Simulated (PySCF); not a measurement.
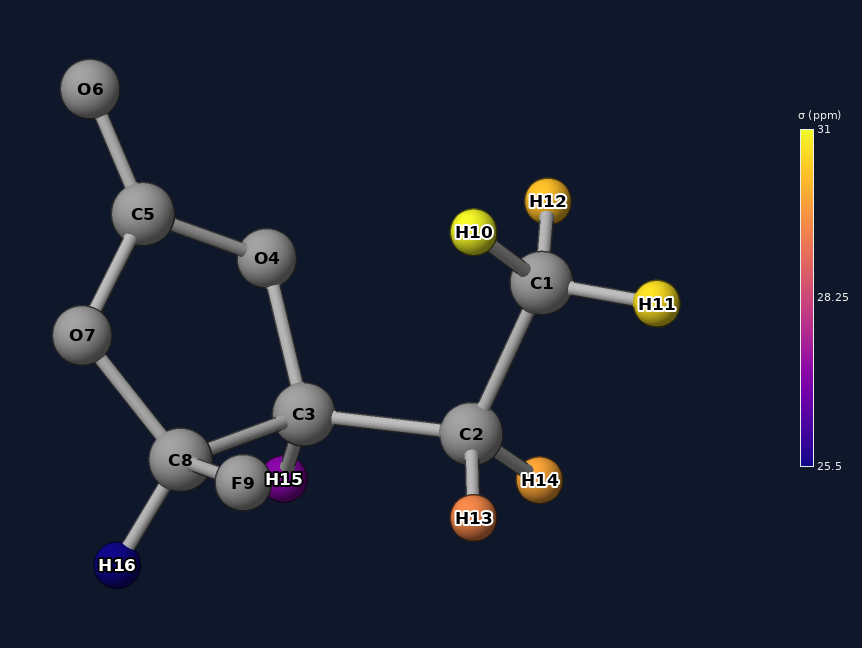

Atoms are coloured by their isotropic NMR shieldings (H only, the others grey). Geometry: an image of a reaction path computed with GFN2-xTB, not a minimum. Properties computed with GIAO PBE0/pcSseg-1 NMR shielding, non-relativistic, gas phase (PySCF 2.14.0).

Give the isotropic NMR shieldings of the H atoms atom by atom.

```
atom  σ (ppm)
 H10    30.93
 H11    30.64
 H12    30.25
 H13    29.40
 H14    29.86
 H15    27.02
 H16    25.54
```

Timing: the PBE0/pcSseg-1 NMR shielding run behind this (16 atoms in its input) took 20 s (wall time) on one thread of Arm Neoverse V2, with a peak memory of 0.89 GiB. The host was shared, so the time is rough.
